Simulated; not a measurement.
**2 CS2 + 4 C2H6 in a periodic box: molecular dynamics**

Purpose: to see how the packed molecules move, order and perhaps react. The start is relaxed first. Runs: 300 steps of 0.5 fs under a Langevin thermostat at 350 K; 400 steps of 0.5 fs under a Langevin thermostat at 350 K. The molecules were packed at random to 0.724 g/cm³.

Method: DFT PBE+D3(BJ), plane waves, PAW, scalar-relativistic, no spin polarisation.

## Step 1: Starting point

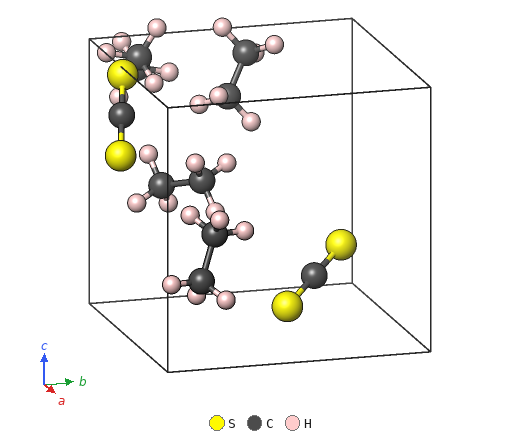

The starting structure, seen slightly off an axis (sulfur yellow, carbon dark grey, hydrogen pink). Each atom of the cell is drawn once.

Its coordinates follow in the input file.

## Step 2: Preparing the start

File input.yaml:

```yaml
accuracy: low
crystal:
  lattice:
    - [8.548968, 0.0, 0.0]
    - [0.0, 8.548968, 0.0]
    - [0.0, 0.0, 8.548968]
  atoms:
    - { symbol: S, position: [0.5734079, 0.7608846, 0.2961507] }
    - { symbol: C, position: [0.6709149, 0.6294605, 0.2151193] }
    - { symbol: S, position: [0.7684219, 0.4980365, 0.1340879] }
    - { symbol: S, position: [0.3496623, 0.9966328, 0.939698] }
    - { symbol: C, position: [0.4847684, 0.952174, 0.825174] }
    - { symbol: S, position: [0.6198744, 0.9077152, 0.7106499] }
    - { symbol: C, position: [0.9696239, 0.1613571, 0.4852618] }
    - { symbol: C, position: [1.0102048, 0.0989708, 0.3232194] }
    - { symbol: H, position: [0.9369739, 0.2848547, 0.4803858] }
    - { symbol: H, position: [0.8715066, 0.097201, 0.5362372] }
    - { symbol: H, position: [1.0688442, 0.1505135, 0.5651319] }
    - { symbol: H, position: [1.0428548, -0.0245269, 0.3280954] }
    - { symbol: H, position: [0.9109845, 0.1098144, 0.2433493] }
    - { symbol: H, position: [1.1083221, 0.1631268, 0.272244] }
    - { symbol: C, position: [0.1517081, 0.4552515, 0.7716817] }
    - { symbol: C, position: [0.0849007, 0.5441252, 0.9110905] }
    - { symbol: H, position: [0.0667968, 0.3718326, 0.725068] }
    - { symbol: H, position: [0.1837714, 0.5350313, 0.6770846] }
    - { symbol: H, position: [0.2564914, 0.3898014, 0.8045183] }
    - { symbol: H, position: [0.169812, 0.6275441, 0.9577043] }
    - { symbol: H, position: [-0.0198827, 0.6095753, 0.878254] }
    - { symbol: H, position: [0.0528374, 0.4643454, 1.0056877] }
    - { symbol: C, position: [1.0524247, 0.145903, 0.916848] }
    - { symbol: C, position: [0.8989926, 0.185179, 0.8349176] }
    - { symbol: H, position: [1.0647495, 0.2115874, 1.025821] }
    - { symbol: H, position: [1.058977, 0.0214949, 0.9455043] }
    - { symbol: H, position: [1.1528235, 0.174094, 0.8429099] }
    - { symbol: H, position: [0.8866677, 0.1194945, 0.7259445] }
    - { symbol: H, position: [0.7985938, 0.156988, 0.9088557] }
    - { symbol: H, position: [0.8924403, 0.309587, 0.8062612] }
    - { symbol: C, position: [0.5327264, 0.2434632, 0.5680669] }
    - { symbol: C, position: [0.403539, 0.1282949, 0.525131] }
    - { symbol: H, position: [0.604613, 0.2722836, 0.4663656] }
    - { symbol: H, position: [0.4841021, 0.3526181, 0.6134803] }
    - { symbol: H, position: [0.6098923, 0.195018, 0.6577328] }
    - { symbol: H, position: [0.3316523, 0.0994745, 0.6268324] }
    - { symbol: H, position: [0.326373, 0.1767401, 0.4354651] }
    - { symbol: H, position: [0.4521633, 0.01914, 0.4797176] }
basis:
  ecutwfc: 420.0
kpoints:
  mp_grid: { grid: [1, 1, 1] }
hamiltonian:
  xc: pbe
  dispersion: d3bj
scf:
  occupations: { method: fermi_dirac, width: 0.02 }
  lower_state_search: "off"
relax:
  f_tol: 0.3
  max_steps: 15
  adjacent_minimum: "off"
```

Run with:

```console
$ dft run input.yaml --threads 1 --pin off --max-ram 3072MiB --backend cpu --events-out ev --progress --plain --runs-dir out
```

Standard output, shortened:

```text
Warning: RAYON_NUM_THREADS=1 ignored (pool sized by the plan → 1); use --threads N
[...]
Pseudopotentials: kind: paw
Pseudopotential: S, paw, valence charge 6, recommended cutoff 420 eV (normal), S.paw
Pseudopotential: C, paw, valence charge 4, recommended cutoff 420 eV (normal), C.paw
Pseudopotential: H, paw, valence charge 1, recommended cutoff 420 eV (normal), H.paw
Functional definition: PBE
[...]
Crystal: 38 atoms, lattice volume = 624.800 Å³
Basis set: ecut = 420 eV, 12197 PW (Γ), exchange–correlation on 120×120×120 points (8 copies of the dense FFT grid, shifted against one another)
Bands: 82, of which v1, the nominal top of the filled ones, is band 44 counted from 1 (43 counted from 0)
Symmetry: 1 space group operations
[...]
SCF iter   1: F=—  HF=-6504.225923 eV  |F-HF|=—  |Δ(HF+E_count)|=         —  Δρ=3.75e-3  dr2=2.52e-1  ethr=1.77e-3  ⟨swp⟩=6.0  Hψ=397  notcnv=0  defer=25
[...]
relax step   1: F+E_penalty+E_count = -6504.13464322 eV  Δ(F+E_penalty+E_count) = +0.000e0 eV  max|allowed force component| = 7.371e-1 eV/Å  Δτ_max = 0.0000 Å  (7 SCF iters, dr2 threshold 1.00e-4 eV, accepted)
[...]
relax step   2: F+E_penalty+E_count = -6504.64298868 eV  Δ(F+E_penalty+E_count) = -5.083e-1 eV  max|allowed force component| = 3.149e-1 eV/Å  Δτ_max = 0.1934 Å  (10 SCF iters, accepted)
[...]
relax step   3: F+E_penalty+E_count = -6504.93438158 eV  Δ(F+E_penalty+E_count) = -2.914e-1 eV  max|allowed force component| = 4.637e-1 eV/Å  Δτ_max = 0.2000 Å  (9 SCF iters, accepted)
[...]
SCF iter   5: F=—  HF=-6505.130213 eV  |F-HF|=—  |Δ(HF+E_count)|=   1.27e-4  Δρ=1.26e-4  dr2=1.13e-4  ethr=2.12e-6  ⟨swp⟩=2.0  Hψ=90  notcnv=0  defer=34
```

## Step 3: The log goes on: start relaxed

The log, continued:

```text
SCF iter   6: F=—  HF=-6505.130231 eV  |F-HF|=—  |Δ(HF+E_count)|=   1.82e-5  Δρ=4.64e-5  dr2=2.71e-5  ethr=1.29e-7  ⟨swp⟩=2.0  Hψ=91  notcnv=0  defer=34
SCF iter   7: F=—  HF=-6505.130276 eV  |F-HF|=—  |Δ(HF+E_count)|=   4.49e-5  Δρ=2.58e-5  dr2=9.22e-6  ethr=3.08e-8  ⟨swp⟩=2.0  Hψ=108  notcnv=0  defer=34
SCF iter   8: F=—  HF=-6505.130275 eV  |F-HF|=—  |Δ(HF+E_count)|=   7.02e-7  Δρ=6.83e-6  dr2=4.94e-7  ethr=1.05e-8  ⟨swp⟩=2.0  Hψ=88  notcnv=0  defer=34
SCF iter   9: F=-6505.130276 eV  HF=-6505.130276 eV  |F-HF|=3.82e-8  |Δ(HF+E_count)|=   1.34e-7  Δρ=2.75e-6  dr2=8.72e-8  ethr=1.14e-10  ⟨swp⟩=5.0  Hψ=245  notcnv=0
SCF 4 converged in 9 iterations: F = -6505.130276 eV  dr2 = 8.72e-8
relax step   4: F+E_penalty+E_count = -6505.13027554 eV  Δ(F+E_penalty+E_count) = -1.959e-1 eV  max|allowed force component| = 4.088e-1 eV/Å  Δτ_max = 0.2000 Å  (9 SCF iters, accepted)
iter 1 solved again at ethr=7.33e-4 eV; its pass at ethr=3.10e-3 eV (dr2=6.45e-1 eV) is discarded
SCF iter   1: F=—  HF=-6505.380798 eV  |F-HF|=—  |Δ(HF+E_count)|=         —  Δρ=1.50e-2  dr2=6.99e-1  ethr=7.33e-4  ⟨swp⟩=1.0  Hψ=345  notcnv=0  defer=29
eigensolver tolerance schedule calibrated: the retry pair's looser diagonalisation under-reported the residual by θ = 0.08 (0.12/decade); ethr = c·dr2/N_el runs at the constant in force after the calibration composes with the one it found (an armed cap, an earlier calibration), c = 6.6e-2
preconditioner: auto → Resta (q_TF=auto, 1.968 Å⁻¹)  ε∞=2.1  [insulator: Δε(μ)=3.459 eV  Ē_g=13.274 eV  σ=0.020 eV  W_gap=1.00  n_scr=80 (ndim 8)  ℏωp=13.9 eV  f_vac=0.321  D(μ)=0.00/eV (n_scr^D=0)  ε∞_Penn≈2.1]
SCF iter   2: F=—  HF=-6505.255036 eV  |F-HF|=—  |Δ(HF+E_count)|=   1.26e-1  Δρ=6.89e-3  dr2=1.42e-1  ethr=5.25e-4  ⟨swp⟩=2.0  Hψ=95  notcnv=0  defer=30
SCF iter   3: F=—  HF=-6505.252452 eV  |F-HF|=—  |Δ(HF+E_count)|=   2.58e-3  Δρ=3.09e-3  dr2=1.08e-1  ethr=1.07e-4  ⟨swp⟩=3.0  Hψ=100  notcnv=0  defer=33
SCF iter   4: F=—  HF=-6505.234953 eV  |F-HF|=—  |Δ(HF+E_count)|=   1.75e-2  Δρ=5.86e-4  dr2=1.38e-3  ethr=8.10e-5  ⟨swp⟩=3.0  Hψ=115  notcnv=0  defer=33
SCF iter   5: F=—  HF=-6505.235278 eV  |F-HF|=—  |Δ(HF+E_count)|=   3.25e-4  Δρ=1.35e-4  dr2=2.18e-4  ethr=1.03e-6  ⟨swp⟩=2.0  Hψ=93  notcnv=0  defer=33
SCF iter   6: F=-6505.235232 eV  HF=-6505.235257 eV  |F-HF|=2.53e-5  |Δ(HF+E_count)|=   2.11e-5  Δρ=6.03e-5  dr2=4.60e-5  ethr=7.51e-8  ⟨swp⟩=3.0  Hψ=249  notcnv=0
SCF 5 converged in 6 iterations: F = -6505.235232 eV  dr2 = 4.60e-5
relax step   5: F+E_penalty+E_count = -6505.23523157 eV  Δ(F+E_penalty+E_count) = -1.050e-1 eV  max|allowed force component| = 2.658e-1 eV/Å  Δτ_max = 0.2000 Å  (6 SCF iters, dr2 threshold 1.00e-4 eV, accepted)
iter 1 solved again at ethr=5.24e-8 eV; its pass at ethr=3.10e-3 eV (dr2=4.61e-5 eV) is discarded
SCF iter   1: F=—  HF=-6505.234975 eV  |F-HF|=—  |Δ(HF+E_count)|=         —  Δρ=6.05e-5  dr2=4.61e-5  ethr=5.24e-8  ⟨swp⟩=1.0  Hψ=198  notcnv=0  defer=33
preconditioner: auto → Resta (q_TF=auto, 1.968 Å⁻¹)  ε∞=2.1  [insulator: Δε(μ)=3.453 eV  Ē_g=13.273 eV  σ=0.020 eV  W_gap=1.00  n_scr=80 (ndim 8)  ℏωp=13.9 eV  f_vac=0.324  D(μ)=0.00/eV (n_scr^D=0)  ε∞_Penn≈2.1]
SCF iter   2: F=—  HF=-6505.235255 eV  |F-HF|=—  |Δ(HF+E_count)|=   2.80e-4  Δρ=3.51e-5  dr2=1.61e-5  ethr=5.24e-8  ⟨swp⟩=2.0  Hψ=91  notcnv=0  defer=33
SCF iter   3: F=—  HF=-6505.235254 eV  |F-HF|=—  |Δ(HF+E_count)|=   1.10e-6  Δρ=1.78e-5  dr2=3.60e-6  ethr=1.83e-8  ⟨swp⟩=2.0  Hψ=79  notcnv=0  defer=33
SCF iter   4: F=—  HF=-6505.235255 eV  |F-HF|=—  |Δ(HF+E_count)|=   9.61e-7  Δρ=6.01e-6  dr2=4.63e-7  ethr=4.09e-9  ⟨swp⟩=2.0  Hψ=90  notcnv=0  defer=33
SCF iter   5: F=-6505.235255 eV  HF=-6505.235255 eV  |F-HF|=8.41e-9  |Δ(HF+E_count)|=   1.04e-8  Δρ=1.76e-6  dr2=2.94e-8  ethr=1.14e-10  ⟨swp⟩=5.0  Hψ=244  notcnv=0
SCF 6 converged in 5 iterations: F = -6505.235255 eV  dr2 = 2.94e-8
relax step   6: F+E_penalty+E_count = -6505.23525517 eV  Δ(F+E_penalty+E_count) = -2.361e-5 eV  max|allowed force component| = 2.706e-1 eV/Å  Δτ_max = 0.0000 Å  (5 SCF iters, accepted)
SCF converged after 5 iterations
Free energy (F): -6505.235255 eV
Harris-Foulkes:  -6505.235255 eV  (|F-HF|=8.41e-9)
Internal energy: -6505.235255 eV  (E = F + TS)
E sigma→0 (E₀):  -6505.235255 eV
Fermi energy:    -1.385149 eV
--- Per-component energies (eV) ---
  E_band       = -711.759335
  E_kinetic    = 1658.373926
  E_local      = -5121.650991  (includes V_loc(G=0)·N_el)
  E_nonlocal   = 428.373208
  E_hartree    = 1821.379584
  E_xc         = -1079.532736
  E_vxc        = -1214.602527  (∫ρ·V_xc dr)
  E_paw        = -3408.528213  (= ΣΔE_a)
  E_vpaw       = -104.976202  (= ΣTr[D̂ρ^β])
  E_aug_tail   = -0.033292  (compensation charges beyond the density's cutoff)
  E_ewald      = -801.999580
  E_disp       = -1.617163  (pairwise vdW)
  E_smearing   = -0.000000  (= −TS)
  E_closure    = -0.000000  (closes the sum)
  Σ components = -6505.235255   (vs F -6505.235255, Δ=0.00e0)
--- Forces (eV/Å), atoms counted from 1 ---
  atom   1  S      0.06477016    -0.09961053    -0.11488790
  atom   2  C     -0.00734848    -0.01469840    -0.00066573
  atom   3  S     -0.09317971     0.11035944     0.07690058
  atom   4  S      0.25995843    -0.14746979    -0.17675735
  atom   5  C      0.04713245    -0.04949964     0.02229038
  atom   6  S     -0.16963593     0.03798372     0.27057602
  atom   7  C     -0.00258122     0.02039269     0.04861335
  atom   8  C     -0.01717547    -0.01760478    -0.03716859
  atom   9  H     -0.00006824    -0.01140815    -0.01556796
  atom  10  H     -0.01011318    -0.01537617     0.00708779
  atom  11  H     -0.04188745    -0.01050795    -0.04059305
  atom  12  H      0.01016825     0.00261326    -0.02696320
  atom  13  H      0.03903516    -0.00101938     0.00735971
  atom  14  H     -0.01801944    -0.01234418    -0.00164452
  atom  15  C      0.03084304     0.07394501     0.02548789
  atom  16  C     -0.01189943     0.00064070     0.02148678
  atom  17  H     -0.02249425    -0.01464212    -0.04151749
  atom  18  H      0.03956849     0.04074437    -0.03345057
  atom  19  H      0.02885070     0.01562050    -0.00767613
  atom  20  H      0.01907205     0.02950069    -0.00326771
  atom  21  H      0.00541671     0.02145782    -0.01128729
  atom  22  H      0.00679311     0.00752045    -0.00329481
  atom  23  C      0.09190164     0.12634078    -0.02917056
  atom  24  C     -0.09036991    -0.16024292     0.03966445
  atom  25  H     -0.06724162    -0.11678510    -0.16667056
  atom  26  H     -0.00981571    -0.01471203     0.00970796
  atom  27  H     -0.18604915    -0.05035925     0.12877868
  atom  28  H      0.03019971     0.07196074     0.16304664
  atom  29  H      0.11327257     0.01951277    -0.08798982
  atom  30  H     -0.01469697     0.03879468     0.02515339
  atom  31  C     -0.02808168    -0.02311539     0.00310362
  atom  32  C      0.03074593     0.03549914     0.02010668
  atom  33  H      0.01255868     0.00997299    -0.01849003
  atom  34  H     -0.00640410     0.03220383    -0.00015451
  atom  35  H      0.01428789     0.01788291     0.01437177
  atom  36  H     -0.01243041     0.02240961    -0.00365924
  atom  37  H     -0.02212309     0.02365690    -0.03390165
  atom  38  H     -0.01299289     0.00043039    -0.02893114
  max |Σ_I F_I| component: 4.76e-5 eV/Å
--- Relaxed structure (6 steps of the walk, 6 accepted, 0 SCFs on fresh bases) ---
  F+E_penalty+E_count = -6505.23525517 eV   max|allowed force component| = 2.706e-1 eV/Å
  atoms:
    - { symbol: S, position: [0.5844751721821219, 0.7661538054517085, 0.3193303180521254] }
    - { symbol: C, position: [0.6617753674994442, 0.6230535678039105, 0.23519166085357562] }
    - { symbol: S, position: [0.7385009114622765, 0.48012522581665135, 0.15069401628858245] }
    - { symbol: S, position: [0.405658221140484, 0.9838671656307053, 0.9608739003806634] }
    - { symbol: C, position: [0.5193377017960121, 0.9074189755254036, 0.839382963659025] }
    - { symbol: S, position: [0.6326126522720937, 0.8307796000948338, 0.7172843485299455] }
    - { symbol: C, position: [0.9554768932998592, 0.15046067467296173, 0.47133016544706857] }
    - { symbol: C, position: [1.0089449390568277, 0.09660802172054975, 0.31039879212117666] }
    - { symbol: H, position: [0.9278723446003676, 0.2760217956981961, 0.4731024901673085] }
    - { symbol: H, position: [0.8495829076027218, 0.08796811969271218, 0.5078548622513672] }
    - { symbol: H, position: [1.0460739692652328, 0.12996666597904294, 0.5603519362709097] }
    - { symbol: H, position: [1.0372779212485381, -0.028773728094140846, 0.31014930273994396] }
    - { symbol: H, position: [0.9170870524839099, 0.11539562034867408, 0.22229614873492073] }
    - { symbol: H, position: [1.1137612275138993, 0.1598961489443798, 0.2717625137885395] }
    - { symbol: C, position: [0.17131427238503957, 0.48085513437752414, 0.764820344167109] }
    - { symbol: C, position: [0.0982135833133595, 0.5644615466843487, 0.9044822775917127] }
    - { symbol: H, position: [0.08788188071156479, 0.4014816842838835, 0.7086523128615518] }
    - { symbol: H, position: [0.21083480714840347, 0.564311120919133, 0.6757143927473852] }
    - { symbol: H, position: [0.27274315134952226, 0.4106139303834293, 0.8003626683436837] }
    - { symbol: H, position: [0.1802584116061834, 0.647480295669575, 0.9580877723596618] }
    - { symbol: H, position: [-0.007006756031932307, 0.6301355354111019, 0.8708524564395039] }
    - { symbol: H, position: [0.06320479189659764, 0.48119039521982176, 0.9958269121438156] }
    - { symbol: C, position: [1.0433658465069324, 0.12980259478526038, 0.9103765716724637] }
    - { symbol: C, position: [0.8773683224698238, 0.1775436773250498, 0.8652882145732604] }
    - { symbol: H, position: [1.0895920840802604, 0.202565568722068, 1.0063713328786628] }
    - { symbol: H, position: [1.0479138119619842, 0.007455558684164123, 0.948833879079654] }
    - { symbol: H, position: [1.1252250062215337, 0.14229661683343284, 0.8111415814062591] }
    - { symbol: H, position: [0.8332166032334851, 0.10461699619945038, 0.768897218764865] }
    - { symbol: H, position: [0.7951373392104513, 0.16378198346234177, 0.9639648763846457] }
    - { symbol: H, position: [0.8718236696720499, 0.2995474536161741, 0.8259391685594676] }
    - { symbol: C, position: [0.5317343638892953, 0.2567358371434862, 0.5638687830203447] }
    - { symbol: C, position: [0.3992148098883892, 0.1457704741065624, 0.5198691246792931] }
    - { symbol: H, position: [0.6067208125143602, 0.2825162359681443, 0.46284544237459685] }
    - { symbol: H, position: [0.4865607061512905, 0.36829739953175716, 0.6083703892001734] }
    - { symbol: H, position: [0.6062550974134033, 0.20597960030053736, 0.6551519124834108] }
    - { symbol: H, position: [0.3254949915525344, 0.1181499005056861, 0.6213558685403453] }
    - { symbol: H, position: [0.3234679756105526, 0.19616830800105847, 0.42960565940256634] }
    - { symbol: H, position: [0.4445573358211277, 0.034382492580420844, 0.47506502104041626] }
```

Wall time 12 s (1 thread of Intel Xeon 6975P-C (Granite Rapids), shared host); peak memory 0.57 GiB.

The steps of the relaxation:

| step | energy from step 1 (eV/cell) | largest force component (eV/Å) |
| --- | --- | --- |
| 1 | 0.0000 | 0.7371 |
| 2 | -0.5083 | 0.3149 |
| 3 | -0.7997 | 0.4637 |
| 4 | -0.9956 | 0.4088 |
| 5 | -1.1006 | 0.2658 |
| 6 | -1.1006 | 0.2706 |

Step 1 is the start. Step 6 solves the same geometry again.

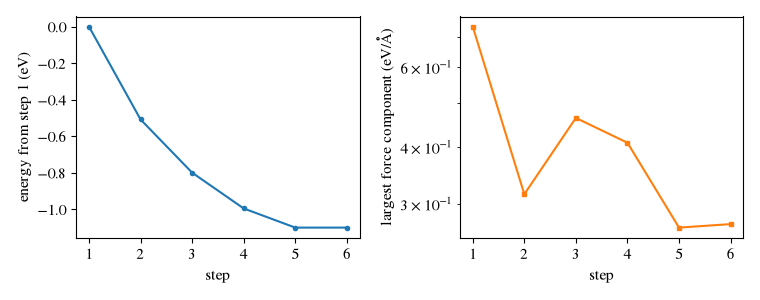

Energy and largest force along the relaxation.

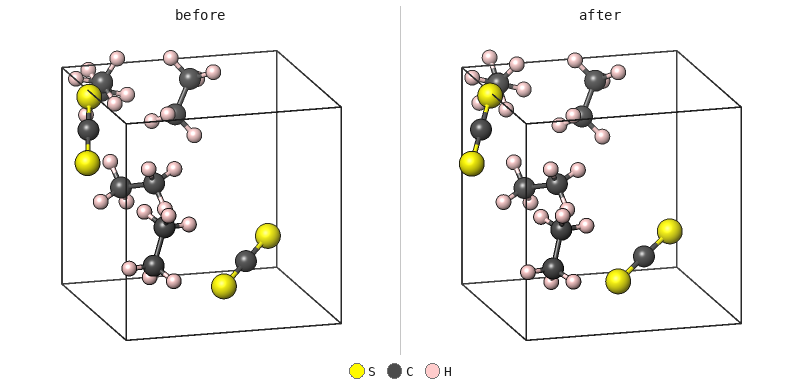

Before and after, at one scale. Each atom of the cell is drawn once.

Largest move: S6, 0.67 Å.

## Step 4: Run 1

300 steps of 0.5 fs under a Langevin thermostat at 350 K, from the relaxed start.

File input.yaml:

```yaml
accuracy: low
crystal:
  lattice:
    - [8.548968, 0.0, 0.0]
    - [0.0, 8.548968, 0.0]
    - [0.0, 0.0, 8.548968]
  atoms:
    - { symbol: S, position: [0.58447517, 0.76615381, 0.31933032] }
    - { symbol: C, position: [0.66177537, 0.62305357, 0.23519166] }
    - { symbol: S, position: [0.73850091, 0.48012523, 0.15069402] }
    - { symbol: S, position: [0.40565822, 0.98386717, 0.9608739] }
    - { symbol: C, position: [0.5193377, 0.90741898, 0.83938296] }
    - { symbol: S, position: [0.63261265, 0.8307796, 0.71728435] }
    - { symbol: C, position: [0.95547689, 0.15046067, 0.47133017] }
    - { symbol: C, position: [1.00894494, 0.09660802, 0.31039879] }
    - { symbol: H, position: [0.92787234, 0.2760218, 0.47310249] }
    - { symbol: H, position: [0.84958291, 0.08796812, 0.50785486] }
    - { symbol: H, position: [1.04607397, 0.12996667, 0.56035194] }
    - { symbol: H, position: [1.03727792, -0.02877373, 0.3101493] }
    - { symbol: H, position: [0.91708705, 0.11539562, 0.22229615] }
    - { symbol: H, position: [1.11376123, 0.15989615, 0.27176251] }
    - { symbol: C, position: [0.17131427, 0.48085513, 0.76482034] }
    - { symbol: C, position: [0.09821358, 0.56446155, 0.90448228] }
    - { symbol: H, position: [0.08788188, 0.40148168, 0.70865231] }
    - { symbol: H, position: [0.21083481, 0.56431112, 0.67571439] }
    - { symbol: H, position: [0.27274315, 0.41061393, 0.80036267] }
    - { symbol: H, position: [0.18025841, 0.6474803, 0.95808777] }
    - { symbol: H, position: [-0.00700676, 0.63013554, 0.87085246] }
    - { symbol: H, position: [0.06320479, 0.4811904, 0.99582691] }
    - { symbol: C, position: [1.04336585, 0.12980259, 0.91037657] }
    - { symbol: C, position: [0.87736832, 0.17754368, 0.86528821] }
    - { symbol: H, position: [1.08959208, 0.20256557, 1.00637133] }
    - { symbol: H, position: [1.04791381, 0.00745556, 0.94883388] }
    - { symbol: H, position: [1.12522501, 0.14229662, 0.81114158] }
    - { symbol: H, position: [0.8332166, 0.104617, 0.76889722] }
    - { symbol: H, position: [0.79513734, 0.16378198, 0.96396488] }
    - { symbol: H, position: [0.87182367, 0.29954745, 0.82593917] }
    - { symbol: C, position: [0.53173436, 0.25673584, 0.56386878] }
    - { symbol: C, position: [0.39921481, 0.14577047, 0.51986912] }
    - { symbol: H, position: [0.60672081, 0.28251624, 0.46284544] }
    - { symbol: H, position: [0.48656071, 0.3682974, 0.60837039] }
    - { symbol: H, position: [0.6062551, 0.2059796, 0.65515191] }
    - { symbol: H, position: [0.32549499, 0.1181499, 0.62135587] }
    - { symbol: H, position: [0.32346798, 0.19616831, 0.42960566] }
    - { symbol: H, position: [0.44455734, 0.03438249, 0.47506502] }
basis:
  ecutwfc: 420.0
kpoints:
  mp_grid: { grid: [1, 1, 1] }
hamiltonian:
  xc: pbe
  dispersion: d3bj
scf:
  occupations: { method: fermi_dirac, width: 0.02 }
  lower_state_search: "off"
md:
  timestep: 0.5
  n_steps: 300
  ensemble: nvt_langevin
  temperature: 350.0
  initial_velocities: maxwell_boltzmann
  seed: 222027
  friction: 0.02
```

Run with:

```console
$ dft run input.yaml --threads 1 --pin off --max-ram 3072MiB --backend cpu --events-out ev --progress --plain --runs-dir out
```

Standard output, shortened:

```text
Warning: md: disabling space-group detection — thermal motion breaks the input geometry's symmetry, so no spatial operation reduces the k-mesh or symmetrises the density; time reversal is kept, so that k and −k are solved as one point where they differ and the mesh holds both, and exact [...]
Warning: RAYON_NUM_THREADS=1 ignored (pool sized by the plan → 1); use --threads N
[...]
[... 3 set-up lines as earlier in the session ...]
[...]
Bands: 82, of which v1, the nominal top of the filled ones, is band 44 counted from 1 (43 counted from 0)
[... 1 set-up line as earlier in the session ...]
k-points: 1
[...]
SCF iter   1: F=—  HF=-6505.384739 eV  |F-HF|=—  |Δ(HF+E_count)|=         —  Δρ=4.04e-3  dr2=3.51e-1  ethr=1.77e-3  ⟨swp⟩=7.0  Hψ=398  notcnv=0  defer=21
[...]
md step     0: t =     0.00 fs  T =   340.8 K  F+E_penalty+E_count = -6505.23525516 eV  E_kin = 1.673917 eV  (10 SCF iters)
[...]
md step     6: t =     3.00 fs  T =   222.0 K  F+E_penalty+E_count = -6504.65281777 eV  E_kin = 1.090495 eV  (6 SCF iters)
md step     7: t =     3.50 fs  T =   216.2 K  F+E_penalty+E_count = -6504.62648833 eV  E_kin = 1.061788 eV  (6 SCF iters)
```

(Continued in part 2 of 3.)
